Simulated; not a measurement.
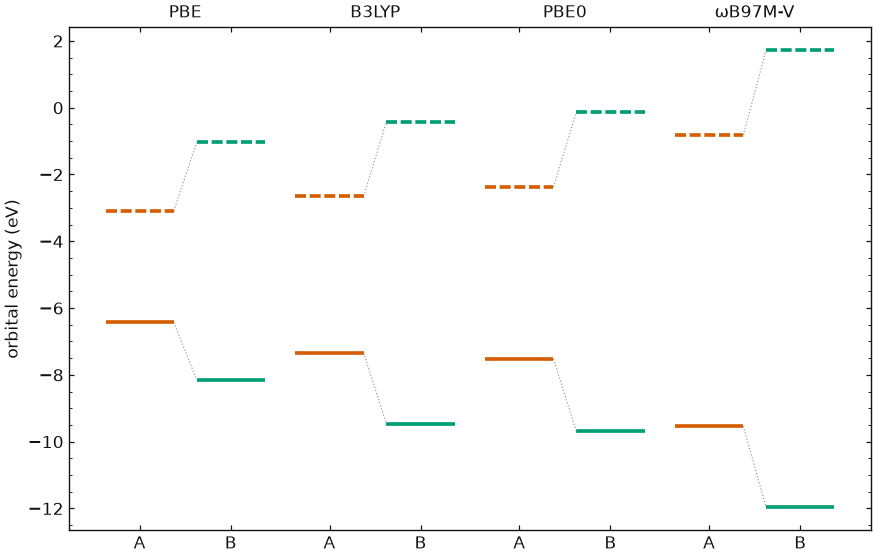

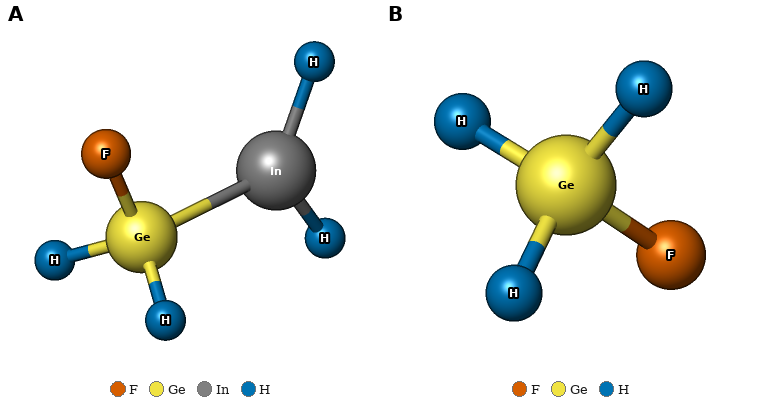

One change: A, InGeH₄F (SMILES [F][GeH2][InH2]), becomes B, GeH₃F (SMILES [F][GeH3]). InH₂ on Ge is replaced by H. HOMO (solid) and LUMO (dashed) computed in def2-TZVPP at PBE0-D4/def2-TZVP geometries, both minima by their frequencies, gas phase. Empty levels above zero depend strongly on the basis.

### What does the change do to HOMO and LUMO?

PBE: the HOMO falls by 1.71 eV, the LUMO rises by 2.05 eV, and the separation goes from 3.34 to 7.10 eV. B3LYP: the HOMO falls by 2.13 eV, the LUMO rises by 2.23 eV, and the separation goes from 4.69 to 9.05 eV. PBE0: the HOMO falls by 2.16 eV, the LUMO rises by 2.23 eV, and the separation goes from 5.15 to 9.55 eV. ωB97M-V: the HOMO falls by 2.43 eV, the LUMO rises by 2.54 eV, and the separation goes from 8.71 to 13.69 eV.

### Do the functionals agree on the effect?

They agree on the direction for both levels; the HOMO shift lies between −2.43 and −1.71 eV and the LUMO shift between 2.05 and 2.54 eV, while the separations themselves differ by up to 6.6 eV between functionals.

Note: core potentials past krypton; spin-orbit coupling is left out, and with In it can shift these values.
